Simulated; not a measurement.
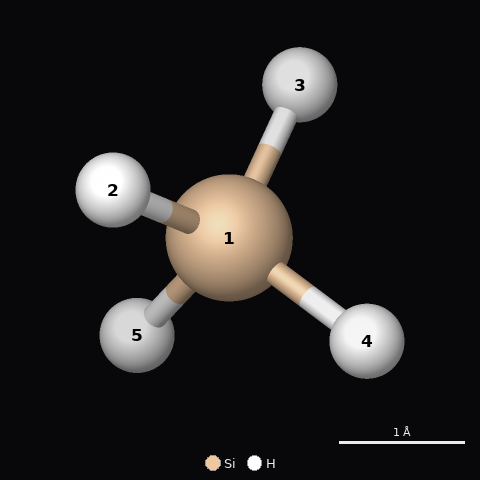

The view is orthographic, and the bar gives the scale. Computed geometry: PBE0-D4/def2-TZVP optimisation.

Write Cartesian coordinates in Å in the frame of the picture: x to the right, y up, z towards the viewer, origin at the mean of the atomic positions.

```xyz
5
SiH4
Si   0.00   0.00   0.00
H   -0.93   0.38   1.09
H    0.56   1.22  -0.62
H    1.10  -0.83   0.55
H   -0.74  -0.78  -1.03
```

Timing: a run of the PBE0-D4/def2-TZVP relaxation behind this (5 atoms in its input) took 0.95 s of wall time on 4 threads of Arm Neoverse V2. The host was shared, and the program was a development build.
